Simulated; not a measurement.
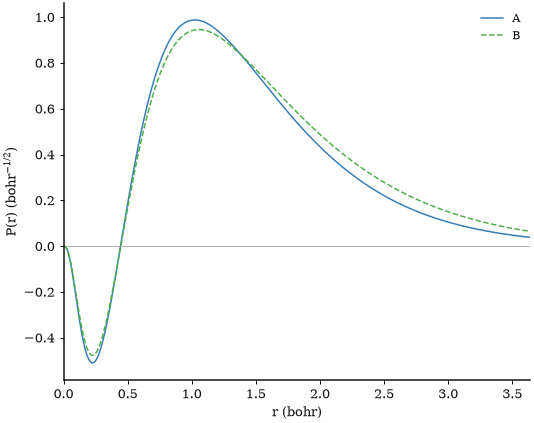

Two charge states of palladium were computed: Pd³⁺ in [Kr] 4d7; Pd⁴⁺ in [Kr] 4d5 5s1. Method: scalar-relativistic Kohn-Sham, SCAN, spin-unpolarised, spherical densities, finite nucleus; computed with the in-house radial solver.

The plot shows P(r) = r R(r) of the 4d orbital in both runs (large components where relativistic).

Which curve belongs to which run?

A is Pd⁴⁺ in [Kr] 4d5 5s1 (⟨r⟩ = 1.22 bohr, eigenvalue −62.0 eV); B is Pd³⁺ in [Kr] 4d7 (⟨r⟩ = 1.30 bohr, eigenvalue −41.8 eV). Fewer electrons screen less, so the orbital shrinks.

Timing: of two timed runs behind this, the shorter needed 0.07 s of wall time and the longer 0.08 s, on one thread (processor not recorded).
